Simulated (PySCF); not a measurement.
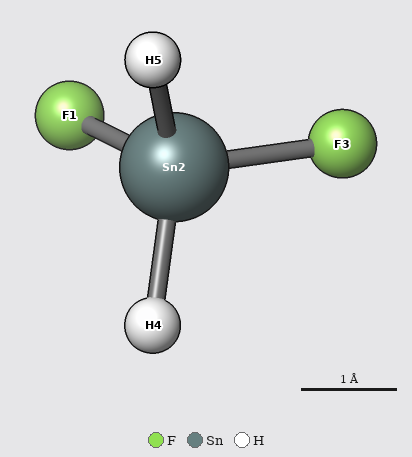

*The structure as given in the input (ball-and-stick view, seen at a tilt; atoms are numbered from 1 in the order of the input). Sticks mark near contacts.*

Bond lengths as drawn: F–Sn 1.91 Å and H–Sn 1.69 Å.

**Single-point calculation, with input and output: SnH2F2**

- system: SnH2F2, multiplicity 3
- method: MP2/def2-SVP, UHF, core potentials def2-svp (PySCF 2.14.0)

The geometry is that of the parent species in another charge or spin state. The geometry comes from this level: PBE0-D4/def2-TZVP.

## Input file (calc.py)
```python
from pyscf import gto, scf, mp

mol = gto.Mole()
mol.atom = '''
F     -0.343500    -0.356300     1.741400
Sn     0.128900    -0.073200    -0.086200
F     -1.231200     1.110700    -0.712400
H     -0.087400    -1.547100    -0.889100
H      1.583200     0.792100    -0.095000
'''
mol.spin = 2
mol.ecp = {'Sn': 'def2-svp'}
mol.max_memory = 1860
mol.basis = 'def2-svp'
mol.verbose = 3
mol.charge = 0
mol.build()

hf = scf.UHF(mol)
hf.conv_tol = 1e-08
hf.kernel()

pt = mp.MP2(hf, frozen=6).run()
etot = pt.e_tot
print('E(%s) = %.9f' % ('MP2', etot))
```

Launch command:
```bash
OMP_NUM_THREADS=1 python calc.py
```

## What the program printed
```
WARN: HOMO -0.561258445528601 >= LUMO -0.90306968457929

WARN: HOMO -0.021537735408117 >= LUMO -0.157756032777574

WARN: HOMO -0.156186238336016 >= LUMO -0.193466196302825

WARN: HOMO -0.173023250112454 >= LUMO -0.184753675013063

converged SCF energy = -412.988496461589  <S^2> = 2.0090695  2S+1 = 3.0060402
E(UMP2) = -413.476251684275  E_corr = -0.487755222685647
E(SCS-UMP2) = -413.457705009306  E_corr = -0.469208547716755
E(MP2) = -413.476251684
```

## Results in brief

- outcome: converged
- total energy: −413.476252 hartree
- SCF energy: −412.988496 hartree
- correlation energy: −0.487755 hartree
- basis functions: 64
- ⟨S²⟩: 2.009
- hardware: 1 thread of Arm Neoverse V1, 24 GiB of memory available, shared host
- wall time: 1.6 s
- peak memory: 0.15 GiB
